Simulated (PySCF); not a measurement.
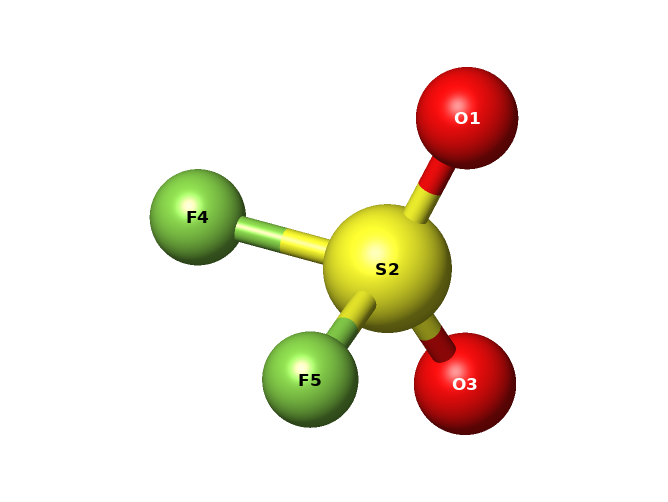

Every bond is drawn as one stick. Computed geometry: GFN2-xTB optimisation. No frequency run is at hand to confirm it as a minimum. Computed with PBE0/pcSseg-1 (PySCF 2.14.0).

List the Mayer bond orders of O1–S2, S2–F4 (one bond of each equivalent set).

| bond | Mayer order | length (Å) |
| --- | --- | --- |
| O1–S2 | 1.93 | 1.400 |
| S2–F4 | 0.92 | 1.598 |

The PBE0/pcSseg-1 NMR shielding run behind this (5 atoms in its input) took 8 s (wall time) on one thread (processor not recorded).
